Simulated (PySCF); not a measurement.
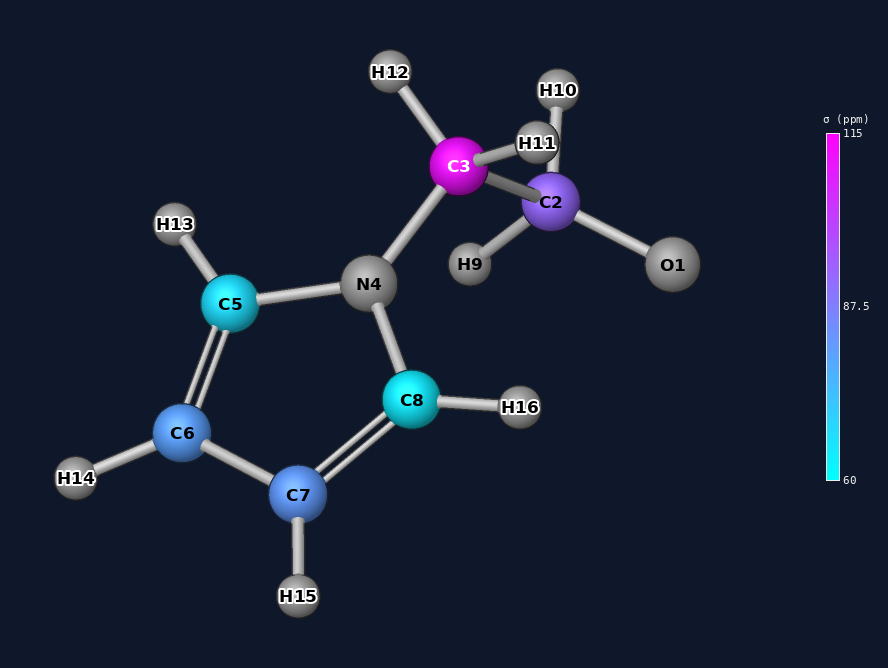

Atoms are coloured by their isotropic NMR shieldings (C only, the others grey). The species has charge −1 and is a spin singlet. Geometry: an image of a reaction path computed with GFN2-xTB, not a minimum. Method: GIAO PBE0/pcSseg-1 NMR shielding, non-relativistic, gas phase (PySCF 2.14.0).

Which C atom is the most shielded (lowest chemical shift)?

C3 (111.3 ppm).

Which C atom is the least shielded (highest chemical shift)?

C8 (64.2 ppm).

How wide is the range of C shifts?

47.1 ppm.

Give the isotropic NMR shieldings of the C atoms atom by atom.

```tsv
atom	σ (ppm)
C2	92.3
C3	111.3
C5	66.9
C6	80.1
C7	81.4
C8	64.2
```

Timing: the PBE0/pcSseg-1 NMR shielding run behind this (16 atoms in its input) needed 21 s on one thread of Intel Xeon Platinum 8488C, with a peak memory of 0.81 GiB. The host was shared, so the time is rough.
